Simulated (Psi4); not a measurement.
**Excited-state calculation, with input and output: SiH3F**

SiH3F, SMILES F[SiH3], computed with TDDFT (PBE0)/cc-pVTZ, RKS (Psi4 1.11).

The geometry comes from this level: PBE0-D4/def2-TZVP.

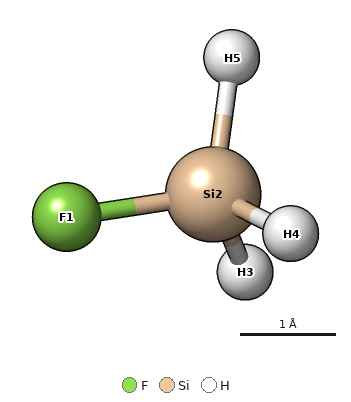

Fig. 1: The structure (ball-and-stick view, seen at a tilt; atoms are numbered from 1 in the order of the input). Bond lengths as drawn: F–Si 1.60 Å and H–Si 1.48 Å.

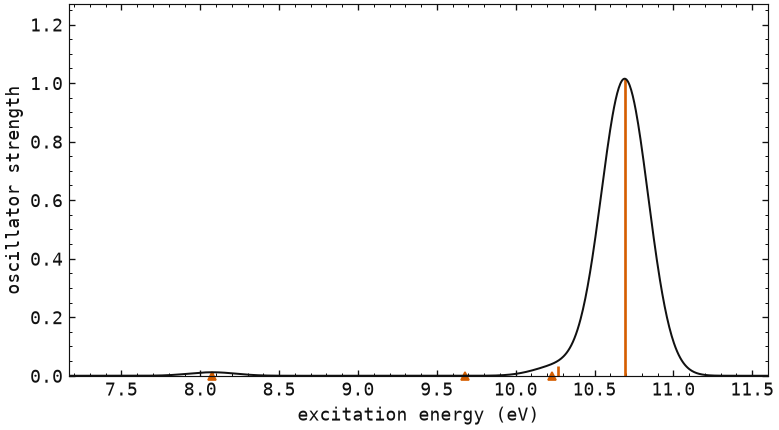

Fig. 2: Computed excitations as sticks (degenerate states added up, dark ones marked on the axis), with a Gaussian envelope of 0.35 eV full width at half maximum, scaled to the tallest. Of the 8 states the lowest lies at 8.08 eV (f = 0.006); the strongest line is at 10.69 eV, or 116 nm (f = 1.015, summed over 2 states that lie within 0.004 eV).

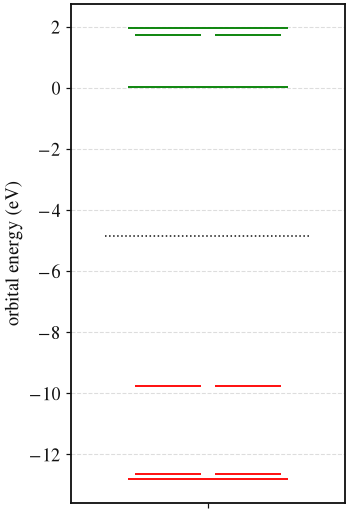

Fig. 3: Orbital energies near the frontier; the dotted line parts filled from empty levels, and levels within 0.02 eV of each other stand side by side. Highest filled −9.75 eV, lowest empty 0.02 eV, 9.77 eV apart.

The input that produced these results follows, with the program's output.

**Input file (fh3si.py)**
```python
import psi4

psi4.set_memory('1600 MB')
psi4.set_num_threads(1)
psi4.core.set_output_file('psi4.out', False)

molecule = psi4.geometry("""
0 1
F     -2.40864492     0.30764741     1.62138501
Si     0.08182514    -0.03647171    -0.05801459
H     -0.69504127    -0.36396125    -2.72819761
H      1.45244350    -2.30149745     0.85340032
H      1.66390385     2.25519916     0.23319220
units bohr
symmetry c1
""")

psi4.set_options({
    'basis': 'cc-pVTZ',
    'reference': 'rks',
    'puream': True,
    'scf_type': 'pk',
    'dft_radial_points': 99,
    'dft_spherical_points': 590,
    'save_jk': True,
})

from psi4.driver.procrouting.response.scf_response import tdscf_excitations
result, w = psi4.energy('pbe0', return_wfn=True)
states = tdscf_excitations(w, states=8, tda=False)
for k, s in enumerate(states, 1):
    print(f"root {k}: {s['EXCITATION ENERGY'] * 27.211386:.4f} eV  f = {s['OSCILLATOR STRENGTH (LEN)']:.4f}  {s['SYMMETRY']}")
print(f'total energy {result:.8f} hartree = {result * 27.211386:.5f} eV')
```

Run as:
```bash
python fh3si.py
```

**Output**
```
=> Loading Basis Set <=

    Name: CC-PVTZ
    Role: ORBITAL
    Keyword: BASIS

         ---------------------------------------------------------
                                   SCF
                              RKS Reference
                        1 Threads,   1525 MiB Core
         ---------------------------------------------------------

  ==> Geometry <==

    Molecular point group: c1
    Full point group: C1

    Geometry (in Bohr), charge = 0, multiplicity = 1:

       Center              X                  Y                   Z               Mass
    ------------   -----------------  -----------------  -----------------  -----------------
         F           -1.588006534214     0.219425834306     1.070847740354    18.998403162730
         SI           0.902463525786    -0.124693285694    -0.608551859646    27.976926534650
         H            0.125597115786    -0.452182825694    -3.278734879646     1.007825032230
         H            2.273081885786    -2.389719025694     0.302863050354     1.007825032230
         H            2.484542235786     2.166977584306    -0.317345069646     1.007825032230

  Running in c1 symmetry.

  Rotational constants: A =      2.81841  B =      0.47522  C =      0.47522 [cm^-1]
  Rotational constants: A =  84493.72033  B =  14246.69772  C =  14246.59317 [MHz]
  Nuclear repulsion =   63.042807294126760

  Charge       = 0
  Multiplicity = 1
  Electrons    = 26
  Nalpha       = 13
  Nbeta        = 13

  ==> Algorithm <==

  SCF Algorithm Type is PK.
  DIIS enabled.
  MOM disabled.
  Fractional occupation disabled.
  Guess Type is SAD.
  Energy threshold   = 1.00e-06
  Density threshold  = 1.00e-06
  Integral threshold = 1.00e-12

  ==> Primary Basis <==

  Basis Set: CC-PVTZ
    Blend: CC-PVTZ
    Number of shells: 40
    Number of basis functions: 106
    Number of Cartesian functions: 119
    Spherical Harmonics?: true
    Max angular momentum: 3

  ==> DFT Potential <==

   => LibXC <=

    Version 7.1.2

   => Composite Functional: PBE0 <=

    PBE0 Hyb-GGA Exchange-Correlation Functional

    Deriv               =              1
    GGA                 =           TRUE
    Meta                =          FALSE

    Exchange Hybrid     =           TRUE
    MP2 Hybrid          =          FALSE

   => Exchange Functionals <=

    0.7500   Perdew, Burke & Ernzerhof

   => Exact (HF) Exchange <=

    0.2500               HF

   => Correlation Functionals <=

    1.0000   Perdew, Burke & Ernzerhof

   => LibXC Density Thresholds  <==

    XC_HYB_GGA_XC_PBEH:  1.00E-15

   => Molecular Quadrature <=

    Radial Scheme          =       TREUTLER
    Pruning Scheme         =           NONE
    Nuclear Scheme         =       TREUTLER

    Blocking Scheme        =         OCTREE
    BS radius alpha        =              1
    Pruning alpha          =              1
    Radial Points          =             99
    Spherical Points       =            590
    Total Points           =         280405
    Total Blocks           =           2090
    Max Points             =            256
    Max Functions          =            106
    Weights Tolerance      =       1.00E-15

  ==> Integral Setup <==

  Using in-core PK algorithm.
   Calculation information:
      Number of atoms:                   5
      Number of AO shells:              40
      Number of primitives:            110
      Number of atomic orbitals:       119
      Number of basis functions:       106

      Integral cutoff                 1.00e-12
      Number of threads:                 1

  Performing in-core PK
  Using 32165912 doubles for integral storage.
  We computed 335075 shell quartets total.
  Whereas there are 336610 unique shell quartets.

  ==> DiskJK: Disk-Based J/K Matrices <==

    J tasked:                  Yes
    K tasked:                  Yes
    wK tasked:                  No
    Memory [MiB]:              963
    Schwarz Cutoff:          1E-12

  Cached 20.0% of DFT collocation blocks in 0.144 [GiB].

  Minimum eigenvalue in the overlap matrix is 2.4249188598E-03.
  Reciprocal condition number of the overlap matrix is 4.8277949893E-04.
    Using symmetric orthogonalization.

  ==> Pre-Iterations <==

  SCF Guess: Superposition of Atomic Densities via on-the-fly atomic UHF (no occupation information).

   -------------------------
    Irrep   Nso     Nmo
   -------------------------
     A        106     106
   -------------------------
    Total     106     106
   -------------------------

  ==> Iterations <==

                        Total Energy        Delta E     RMS |[F,P]|

   @RKS iter SAD:  -390.57354462945949   -3.90574e+02   0.00000e+00
   @RKS iter   1:  -390.95946241651899   -3.85918e-01   3.85207e-03 ADIIS/DIIS
   @RKS iter   2:  -390.93037348030214    2.90889e-02   5.04935e-03 ADIIS/DIIS
   @RKS iter   3:  -391.00947379465083   -7.91003e-02   6.69082e-04 ADIIS/DIIS
   @RKS iter   4:  -391.01112279745314   -1.64900e-03   6.07175e-05 DIIS
   @RKS iter   5:  -391.01113834034783   -1.55429e-05   1.22403e-05 DIIS
   @RKS iter   6:  -391.01113902366581   -6.83318e-07   1.19894e-06 DIIS
   @RKS iter   7:  -391.01113903154572   -7.87992e-09   2.22331e-07 DIIS
  Energy and wave function converged.

  ==> Post-Iterations <==

   Electrons on quadrature grid:
      Ntotal   =   26.0000003367 ; deviation = 3.367e-07

    Orbital Energies [Eh]
    ---------------------

    Doubly Occupied:

       1A    -66.301260     2A    -24.761704     3A     -5.366354
       4A     -3.702423     5A     -3.699281     6A     -3.699281
       7A     -1.218852     8A     -0.582896     9A     -0.470126
      10A     -0.464948    11A     -0.464946    12A     -0.358180
      13A     -0.358166

    Virtual:

      14A      0.000746    15A      0.063218    16A      0.063231
      17A      0.071456    18A      0.192797    19A      0.192801
      20A      0.208701    21A      0.236961    22A      0.236967
      23A      0.294229    24A      0.311074    25A      0.311078
      26A      0.387648    27A      0.496215    28A      0.552281
      29A      0.552303    30A      0.647225    31A      0.736088
      32A      0.736095    33A      0.745461    34A      0.860886
      35A      0.860899    36A      0.891016    37A      0.918831
      38A      0.918837    39A      1.005598    40A      1.005606
      41A      1.020168    42A      1.073518    43A      1.073537
      44A      1.232151    45A      1.281175    46A      1.281191
      47A      1.336109    48A      1.336123    49A      1.368467
      50A      1.377278    51A      1.472508    52A      1.546703
      53A      1.546762    54A      1.679436    55A      2.085851
      56A      2.085854    57A      2.305175    58A      2.305187
      59A      2.446853    60A      2.446864    61A      2.458383
      62A      2.637007    63A      2.783118    64A      2.818812
      65A      2.818849    66A      3.141955    67A      3.221948
      68A      3.221952    69A      3.357856    70A      3.370544
      71A      3.370553    72A      3.532439    73A      3.532474
      74A      3.569148    75A      3.640898    76A      3.640949
      77A      3.652611    78A      3.665127    79A      3.875409
      80A      3.875428    81A      3.951787    82A      3.985072
      83A      4.051796    84A      4.051820    85A      4.170828
      86A      4.170851    87A      4.175704    88A      4.626973
      89A      4.627058    90A      4.734865    91A      4.734877
      92A      5.080870    93A      5.501133    94A      6.888329
      95A      6.894463    96A      6.915427    97A      6.915429
      98A      6.922199    99A      6.922203   100A      6.976815
     101A      8.360517   102A      8.360523   103A      8.624293
     104A      8.624298   105A      8.744246   106A     10.972892

    Final Occupation by Irrep:
              A
    DOCC [    13 ]
    NA   [    13 ]
    NB   [    13 ]

  @RKS Final Energy:  -391.01113903154572

   => Energetics <=

    Nuclear Repulsion Energy =             63.0428072941267601
    One-Electron Energy =                -667.8739064454750860
    Two-Electron Energy =                 238.2538004968631640
    DFT Exchange-Correlation Energy =     -24.4338403770605517
    Empirical Dispersion Energy =           0.0000000000000000
    VV10 Nonlocal Energy =                  0.0000000000000000
    Total Energy =                       -391.0111390315457243

Computation Completed

Properties will be evaluated at   0.000000,   0.000000,   0.000000 [a0]

Properties computed using the SCF density matrix

 Multipole Moments:

 ------------------------------------------------------------------------------------
     Multipole            Electronic (a.u.)      Nuclear  (a.u.)        Total (a.u.)
 ------------------------------------------------------------------------------------

 L = 1.  Multiply by 2.5417464519 to convert [e a0] to [Debye]
 Dipole X            :         -2.8272129            3.2256518            0.3984389
 Dipole Y            :          0.3907964           -0.4457978           -0.0550013
 Dipole Z            :          1.9067289           -2.1753133           -0.2685843
 Magnitude           :                                                    0.4836488

 ------------------------------------------------------------------------------------

	total time  =         16 seconds =       0.27 minutes

******************************************************************************************
**********                               WARNING                                **********
**********       The names of excited state variables changed between 1.5       **********
**********     and 1.6. For a quick solution, remove the symmetry specifier     **********
**********   from the variable name. For full details, see 'Notes on Psivars'   **********
**********                        in the documentation.                         **********
******************************************************************************************

         ---------------------------------------------------------
                         TDSCF excitation energies
         ---------------------------------------------------------

  ==> Options <==

     Residual threshold  : 1.0000e-04
     Initial guess       : denominators
     Reference           : RHF
     Solver type         : RPA (Hamiltonian)

  ==> Requested Excitations <==

      8 singlet states with A symmetry

  ==> Seeking the lowest 8 singlet states with A symmetry

                        Generalized Hamiltonian Solver

  ==> Options <==

    Max number of iterations        = 60
    Eigenvector tolerance           = 1.0000e-04
    Max number of expansion vectors = 1600

  => Iterations <=
                              Max[D[value]]     Max[|R|]   # vectors
  HamiltonianSolver iter   1:   3.96591e-01  1.40440e-01     32
  HamiltonianSolver iter   2:   4.81494e-03  4.12629e-02     48
  HamiltonianSolver iter   3:   1.67661e-04  1.27272e-02     64
  HamiltonianSolver iter   4:   1.41973e-05  3.01528e-03     80
  HamiltonianSolver iter   5:   6.70361e-07  8.54150e-04     96
  HamiltonianSolver iter   6:   5.19134e-08  2.41051e-04    112
  HamiltonianSolver iter   7:   3.86775e-09  7.36339e-05    122      Converged

******************************************************************************************
**********                               WARNING                                **********
**********  Length-gauge rotatory strengths are **NOT** gauge-origin invariant  **********
******************************************************************************************

                                    Excitation Energy         Total Energy        Oscillator Strength             Rotatory Strength
     #   Sym: GS->ES (Trans)        au              eV              au          au (length)    au (velocity)    au (length)    au (velocity)
    ---- -------------------- --------------- --------------- --------------- --------------- --------------- --------------- ---------------
     1        A->A (1 A)       0.29678         8.07569        -390.71436       0.0060          0.0049         -0.0000         -0.0000
     2        A->A (1 A)       0.29679         8.07601        -390.71435       0.0060          0.0049          0.0000          0.0000
     3        A->A (1 A)       0.35560         9.67636        -390.65554       0.0000          0.0000          0.0000          0.0000
     4        A->A (1 A)       0.37587         10.22790       -390.63527       0.0005          0.0002          0.0000          0.0000
     5        A->A (1 A)       0.37588         10.22809       -390.63526       0.0005          0.0002         -0.0000         -0.0000
     6        A->A (1 A)       0.37747         10.27138       -390.63367       0.0325          0.0288         -0.0000         -0.0000
     7        A->A (1 A)       0.39290         10.69122       -390.61824       0.5074          0.5017         -0.0000         -0.0000
     8        A->A (1 A)       0.39291         10.69152       -390.61823       0.5073          0.5015          0.0000          0.0000

Contributing excitations and de-excitations
Only contributions with abs(coeff) > 1.00e-01 will be printed:

Excited State    1 (1 A):   0.29678 au   153.53 nm f = 0.0060
  Sums of squares: Xssq =  1.000583e+00; Yssq =  5.830214e-04; Xssq - Yssq =  1.000000e+00
     13a  ->  14a     0.996294 (99.260%)

Excited State    2 (1 A):   0.29679 au   153.52 nm f = 0.0060
  Sums of squares: Xssq =  1.000583e+00; Yssq =  5.829660e-04; Xssq - Yssq =  1.000000e+00
     12a  ->  14a    -0.996295 (99.260%)

Excited State    3 (1 A):   0.35560 au   128.13 nm f = 0.0000
  Sums of squares: Xssq =  1.000132e+00; Yssq =  1.320770e-04; Xssq - Yssq =  1.000000e+00
     12a  ->  15a    -0.702165 (49.304%)
     13a  ->  16a     0.702117 (49.297%)

Excited State    4 (1 A):   0.37587 au   121.22 nm f = 0.0005
  Sums of squares: Xssq =  1.001015e+00; Yssq =  1.015328e-03; Xssq - Yssq =  1.000000e+00
     10a  ->  14a     0.117890 ( 1.390%)
     11a  ->  14a    -0.137693 ( 1.896%)
     12a  ->  15a     0.489111 (23.923%)
     12a  ->  17a    -0.431225 (18.595%)
     13a  ->  16a     0.488869 (23.899%)
     13a  ->  17a     0.536439 (28.777%)

Excited State    5 (1 A):   0.37588 au   121.22 nm f = 0.0005
  Sums of squares: Xssq =  1.001015e+00; Yssq =  1.015394e-03; Xssq - Yssq =  1.000000e+00
     10a  ->  14a    -0.137752 ( 1.898%)
     11a  ->  14a    -0.117892 ( 1.390%)
     12a  ->  16a    -0.485050 (23.527%)
     12a  ->  17a     0.536298 (28.762%)
     13a  ->  15a     0.492169 (24.223%)
     13a  ->  17a     0.432078 (18.669%)

Excited State    6 (1 A):   0.37747 au   120.71 nm f = 0.0325
  Sums of squares: Xssq =  1.001758e+00; Yssq =  1.758118e-03; Xssq - Yssq =  1.000000e+00
      9a  ->  14a    -0.105860 ( 1.121%)
     12a  ->  16a    -0.694717 (48.263%)
     13a  ->  15a    -0.690064 (47.619%)

Excited State    7 (1 A):   0.39290 au   115.97 nm f = 0.5074
  Sums of squares: Xssq =  1.002893e+00; Yssq =  2.893049e-03; Xssq - Yssq =  1.000000e+00
     11a  ->  14a     0.362470 (13.138%)
     12a  ->  15a    -0.226340 ( 5.123%)
     12a  ->  16a     0.345469 (11.935%)
     12a  ->  17a     0.130157 ( 1.694%)
     13a  ->  15a    -0.345375 (11.928%)
     13a  ->  16a    -0.226155 ( 5.115%)
     13a  ->  17a     0.688314 (47.378%)
     13a  ->  20a     0.114442 ( 1.310%)

Excited State    8 (1 A):   0.39291 au   115.96 nm f = 0.5073
  Sums of squares: Xssq =  1.002892e+00; Yssq =  2.891670e-03; Xssq - Yssq =  1.000000e+00
     10a  ->  14a     0.362562 (13.145%)
     12a  ->  15a     0.344588 (11.874%)
     12a  ->  16a     0.226317 ( 5.122%)
     12a  ->  17a     0.688928 (47.462%)
     12a  ->  20a     0.114385 ( 1.308%)
     13a  ->  15a    -0.225900 ( 5.103%)
     13a  ->  16a     0.344980 (11.901%)
     13a  ->  17a    -0.130517 ( 1.703%)

******************************************************************************************
**********                               WARNING                                **********
**********       The names of excited state variables changed between 1.5       **********
**********     and 1.6. For a quick solution, remove the symmetry specifier     **********
**********   from the variable name. For full details, see 'Notes on Psivars'   **********
**********                        in the documentation.                         **********
******************************************************************************************
```

**Standard output**
```
root 1: 8.0757 eV  f = 0.0060  A
root 2: 8.0760 eV  f = 0.0060  A
root 3: 9.6764 eV  f = 0.0000  A
root 4: 10.2279 eV  f = 0.0005  A
root 5: 10.2281 eV  f = 0.0005  A
root 6: 10.2714 eV  f = 0.0325  A
root 7: 10.6912 eV  f = 0.5074  A
root 8: 10.6915 eV  f = 0.5073  A
total energy -391.01113903 hartree = -10639.95503 eV
```

**Summary**

- outcome: converged
- total energy: −391.011139 hartree
- basis functions: 106
- HOMO: −9.75 eV
- LUMO: 0.02 eV
- dipole moment: 1.23 D
- lowest excitation: 8.08 eV
- hardware: 1 thread of Intel Xeon @ 2.50GHz (Skylake/Cascade Lake), 16 GiB of memory available, shared host
- wall time: 2 min
- peak memory: 0.81 GiB
